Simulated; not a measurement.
**GeH2OS (SMILES [OH][Ge]#[SH]): density, localisation and related maps**

| atom | x (Å) | y (Å) | z (Å) |
| --- | --- | --- | --- |
| Ge | 0.5515 | 1.2437 | -0.3059 |
| O | 1.6539 | 1.6061 | -1.6853 |
| S | 1.5129 | -0.7555 | 0.1478 |
| H | 1.4486 | 2.4615 | -2.0889 |
| H | 0.6686 | -0.9979 | 1.1790 |

Geometry: B3LYP-D3(BJ)/def2-SVP.

Computed with isolated molecule in a Gaussian basis; Kohn-Sham density functional theory, functional PBE0.

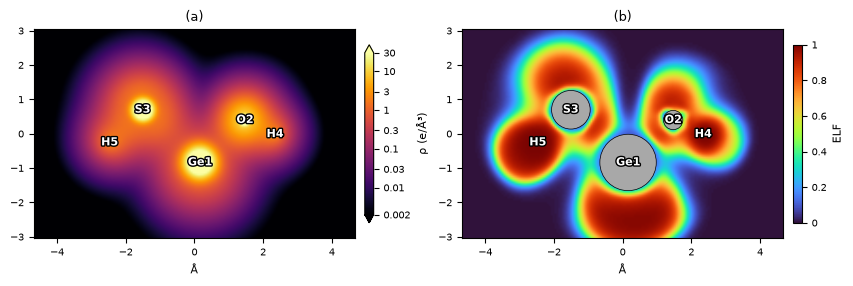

Figure 1. (a) electron density; (b) ELF on the molecular plane. Grey discs cover the atomic cores in the ELF map.

Q: Read the bonding off the picture.

A:
- The section cuts through Ge, O, S and H sites.
- Ge–O (1.80 Å): the density is about 0.94 e/Å³ at the midpoint; the ELF peaks at about 0.85 in the valence shell of O, 0.6 Å from its nucleus, and is about 0.30 at the midpoint.
- Ge–S (2.26 Å): ρ is about 0.69 e/Å³ halfway; the ELF peaks at about 0.90 in the valence shell of S, 0.9 Å from its nucleus, and is about 0.75 at the midpoint.
- O–H (0.97 Å): ρ is about 3.7 e/Å³ halfway; the ELF climbs to about 1 towards the hydrogen, as it does in any bond to H (a covalent bond by its length).
- S–H (1.35 Å): the density is about 1.5 e/Å³ at the midpoint; the ELF climbs to about 1 towards the hydrogen.
- The ELF also peaks beside O2 and S3, away from the bonds: lone-pair regions.

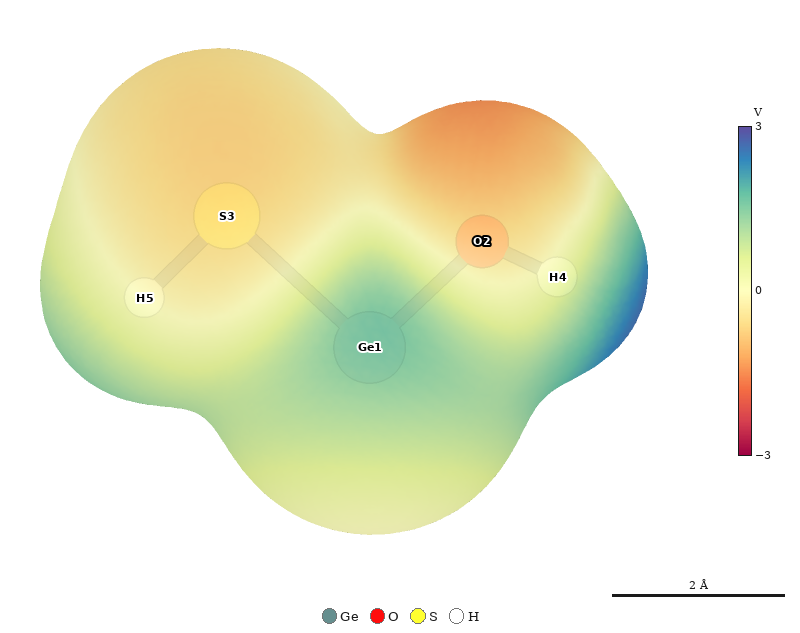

Figure 2. The electrostatic potential painted on the density surface at 0.002 e/bohr³, seen across its widest extent; the colour scale runs from red (negative) to blue (positive).

Q: Describe the electrostatic potential map.

A: The most negative region (about −1.4 V) lies over O2, the most positive (about +2.6 V) over H4. O2 is a likely acceptor of a hydrogen bond.

Q: How polar is the molecule by this calculation?

A: Its dipole moment is 2.40 D.

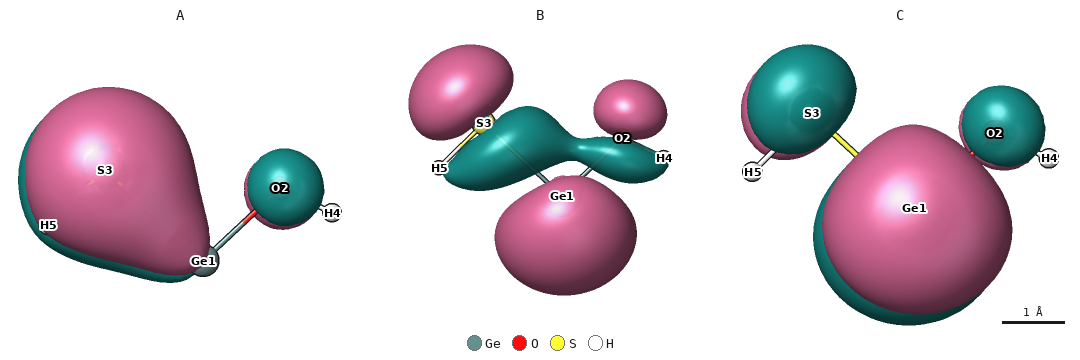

Figure 3. Three frontier orbitals at ±0.08 Å⁻³ᐟ² (teal and pink are the two phases), in no order.

Q: Order the three orbitals by energy and name them.

A: A is the HOMO−1 (−7.68 eV). By Hirshfeld shares it lies mainly on S3 (about 80 %) and Ge1 (about 10 %); it changes sign across the molecular plane (π type). B is the HOMO (−7.20 eV). By Hirshfeld shares it lies mainly on Ge1 (about 55 %), S3 (about 30 %) and O2 (about 15 %); it is symmetric in the molecular plane (an in-plane orbital: σ, lone-pair or in-plane π type). C is the LUMO (−2.10 eV). It lies mainly on Ge1 (about 75 %), S3 (about 15 %) and O2 (about 10 %); it changes sign across the molecular plane (π type).

Q: What is the HOMO–LUMO gap?

A: 5.10 eV between the orbital energies.

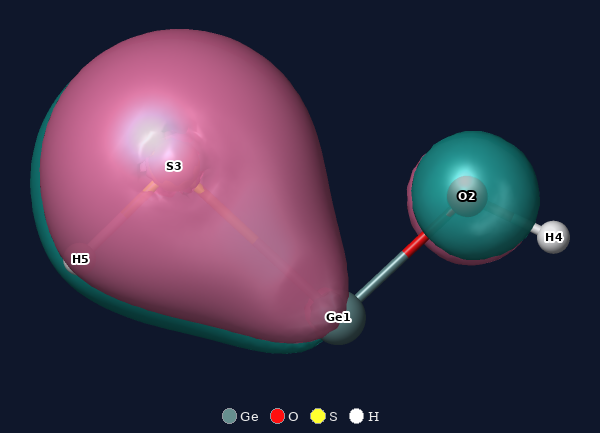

Figure 4. The HOMO−1 at ±0.08 Å⁻³ᐟ² (teal and pink are the two phases), seen across its widest extent.

Q: Describe this orbital and give its energy.

A: It lies mainly on S3 (about 80 %) and Ge1 (about 10 %); it changes sign across the molecular plane (π type). Its energy is −7.68 eV.

Time and hardware: the run behind this (5 atoms in its input) took 6.9 s of wall time on one thread of Arm Neoverse V1. The command was `dft run input.yaml --threads 1 --pin off --max-ram 2610MiB --events-out events.jsonl --progress --plain --runs-dir runs`. The host was shared, and the program was a development build.
